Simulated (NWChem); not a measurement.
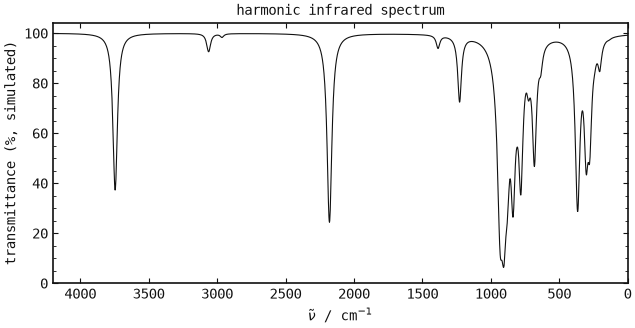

Unscaled harmonic wavenumbers and double-harmonic intensities, BP86/def2-SVP with NWChem 7.3.0, at a geometry relaxed at this level, isolated molecule. Modes within 2 cm⁻¹ of each other count as one line, with their intensities summed. Lorentzian lines of 30 cm⁻¹ full width. Close modes add up in the curve.

### Which molecule gives this infrared spectrum?
A. CH₆O₂Si, SMILES C[SiH](O)O
B. SnSiH₄ClF, SMILES [F][Sn@@H]([SiH3])[Cl], singlet
C. CH₆BN, SMILES CBN

A. It has its most intense lines at 906.1, 929.4 and 2179.3 cm⁻¹.

Caveats: double-zeta basis.

Run times: 3 timed runs behind this (inputs of 8 to 10 atoms) took 76 s to 10 min of wall time each, on one thread of various AMD EPYC and Intel Xeon processors. The hosts were shared, so the times are rough.
